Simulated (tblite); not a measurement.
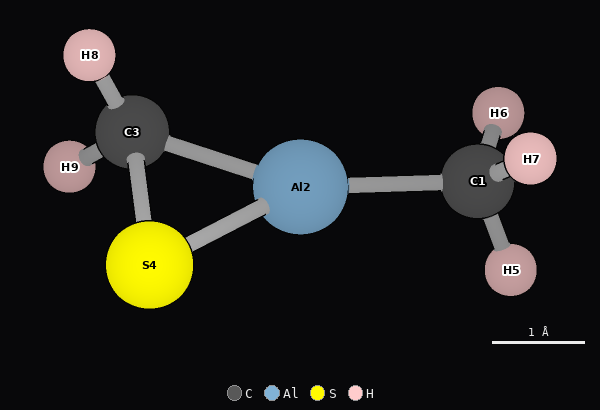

*The structure as given in the input (ball-and-stick view, seen at a tilt; atoms are numbered from 1 in the order of the input). Sticks mark near contacts.*

Frequency calculation of C₂H₅AlS

The run: frequency calculation of C₂H₅AlS, SMILES [CH3][Al]1[CH2][S]1. Method and program: GFN2-xTB, R-SCC (tblite 0.8.0).

The geometry was optimised with GFN2-xTB.

## The input (script.py)
```python
import json
import numpy as np
from tblite.interface import Calculator
from tblite.interface import symbols_to_numbers
from ase.data import atomic_masses

symbols = list(map(str, np.loadtxt("input.xyz", skiprows=2, usecols=0, dtype=str, ndmin=1)))
numbers = np.array(symbols_to_numbers(symbols))
positions = np.loadtxt("input.xyz", skiprows=2, usecols=(1, 2, 3), ndmin=2) / 0.5291772

calc = Calculator("GFN2-xTB", numbers, positions, charge=0, uhf=0)
calc.set("verbosity", 0)
calc.set("accuracy", 0.01)
sp = calc.singlepoint()
h = 0.005  # bohr
n = positions.size
H, D = np.zeros((n, n)), np.zeros((n, 3))
for a in range(n):
    g, d = [], []
    for sign in (1, -1):
        x = positions.ravel().copy()
        x[a] += sign * h
        calc.update(x.reshape(-1, 3))
        y = calc.singlepoint()
        g.append(y.get('gradient').ravel())
        d.append(y.get('dipole'))
    H[a], D[a] = (g[0] - g[1]) / (2 * h), (d[0] - d[1]) / (2 * h)
mass = np.repeat(atomic_masses[numbers], 3)
H = (H + H.T) / 2 / np.sqrt(np.outer(mass, mass))
# project out translations and rotations
com = positions - atomic_masses[numbers] @ positions / atomic_masses[numbers].sum()
T = [np.tile(v, len(numbers)) for v in np.eye(3)] + [np.cross(com, v).ravel() for v in np.eye(3)]
U, sv, _ = np.linalg.svd((np.array(T) * np.sqrt(mass)).T)
Q = U[:, (sv > 1e-3 * sv.max()).sum():]
w, V = np.linalg.eigh(Q.T @ H @ Q)
freq = np.sign(w) * np.sqrt(np.abs(w)) * 5140.487
inten = (((Q @ V).T / np.sqrt(mass)) @ D) ** 2
inten = inten.sum(axis=1) * 974.88
print(f"E = {sp.get('energy'):.8f} Eh, max gradient {np.abs(sp.get('gradient')).max():.2e} Eh/bohr")
print("mode   frequency/cm^-1   IR/(km/mol)")
for i, (v, s) in enumerate(zip(freq, inten), 1):
    print(f"{i:4d} {v:14.2f} {s:14.3f}")
zpe = freq[freq > 0].sum() / 2 / 219474.63
print(f"imaginary modes: {(freq < -10).sum()}, zero-point energy {zpe:.6f} Eh = {zpe * 627.5095:.4f} kcal/mol")
out = {k: np.asarray(sp.get(k)).tolist() for k in ("energy", "gradient", "charges", "dipole", "orbital-energies", "orbital-occupations")}
out.update(symbols=symbols, positions=(positions * 0.529177210903).tolist(), frequencies=freq.tolist(), intensities=inten.tolist(), zpe=zpe)
json.dump(out, open("results.json", "w"))
```

## File input.xyz
```
9

C     -0.373950     1.574819    -0.969899
Al     0.103761    -0.176390    -0.184978
C      0.246580    -1.422645     1.314099
S      0.886801    -2.177802    -0.429674
H     -1.120853     1.463236    -1.763893
H     -0.785560     2.250967    -0.214211
H      0.500297     2.061779    -1.416277
H      1.088863    -1.488182     2.003197
H     -0.545929    -2.085782     1.661646
```

Launch command:
```bash
python script.py
```

## The program's output
```
E = -11.09876470 Eh, max gradient 2.70e-05 Eh/bohr
mode   frequency/cm^-1   IR/(km/mol)
   1          50.17          0.041
   2         130.06          4.242
   3         162.58          1.152
   4         397.11         16.622
   5         448.44         11.428
   6         493.66          3.273
   7         554.42         20.941
   8         584.47         69.948
   9         591.01        114.491
  10         805.79        139.278
  11         874.35          1.935
  12         967.37          0.700
  13        1258.65          0.115
  14        1388.86          4.041
  15        1416.32          3.674
  16        1422.10          2.488
  17        2924.41          5.041
  18        2928.98          4.020
  19        2940.45         14.606
  20        2948.06         13.234
  21        2951.60         11.736
imaginary modes: 0, zero-point energy 0.059777 Eh = 37.5103 kcal/mol
```

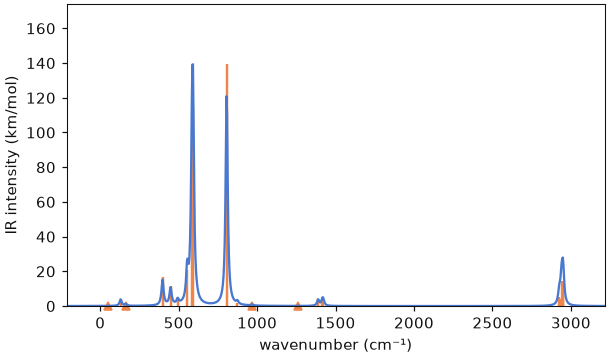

*Harmonic infrared spectrum, unscaled: sticks (degenerate modes added up, dark ones marked on the axis) with a Lorentzian envelope of 16 cm⁻¹ full width, scaled to the tallest stick.*

21 modes from 50 to 2952 cm⁻¹, none imaginary. The strongest line is at 806 cm⁻¹ (139 km/mol).

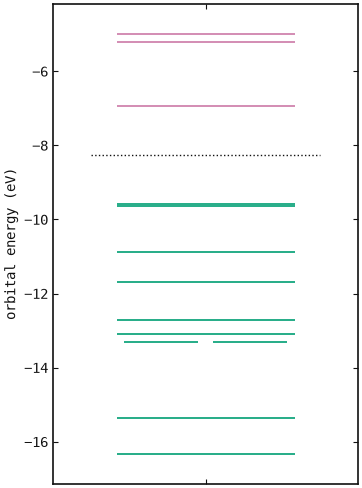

*Orbital energies near the frontier; the dotted line parts filled from empty levels, and levels within 0.02 eV of each other stand side by side.*

Highest filled −9.59 eV, lowest empty −6.95 eV, 2.64 eV apart.

## Results in brief

| quantity | value |
| --- | --- |
| outcome | converged |
| total energy | −11.098765 hartree |
| basis functions | 31 |
| largest force | 0.001 eV/Å |
| HOMO | −9.59 eV |
| LUMO | −6.95 eV |
| zero-point energy | 0.059777 hartree |
| dipole moment | 4.80 D |
| wavenumbers, lowest and highest | 50 and 2952 cm⁻¹ |
| hardware | 1 thread of Intel Xeon @ 2.50GHz (Skylake/Cascade Lake), 189 GiB of memory available, shared host |
| wall time | 1.1 s |
| peak memory | 0.067 GiB |
